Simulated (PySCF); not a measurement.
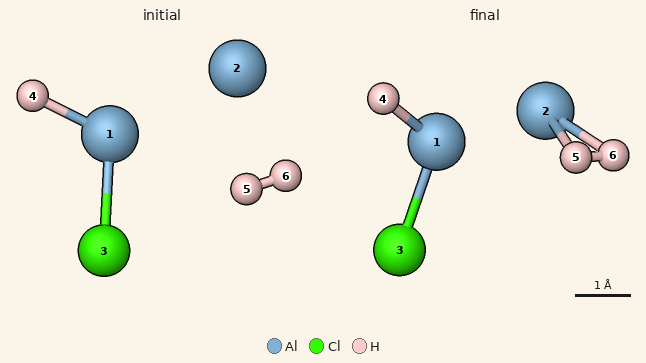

The structure of Al₂H₃Cl before (left) and after (right) a relaxation, at one scale.

Style: ball-and-stick. Shown at a tilt.

Method: PySCF 2.14.0, RKS PBE0-D4/def2-TZVP, density fitting. 

Question: What changed between the two?

Answer: The atom that moves furthest after the best rigid fit is Al2 (1.19 Å). By element the largest moves are Al 1.19 Å, Cl 0.92 Å, H 0.85 Å. Some distances before and after: Al2–H5 2.254 → 2.116 Å, Al2–H6 2.164 → 2.059 Å, Al1–Al2 2.790 → 2.713 Å, Al1–Cl3 2.162 → 2.138 Å. The energy falls by 0.100 eV in 27 geometry steps.

The PBE0-D4/def2-TZVP run behind this (6 atoms in its input) took 87 s (wall time) on 2 threads of AMD EPYC 9R45. The host was shared with other jobs.
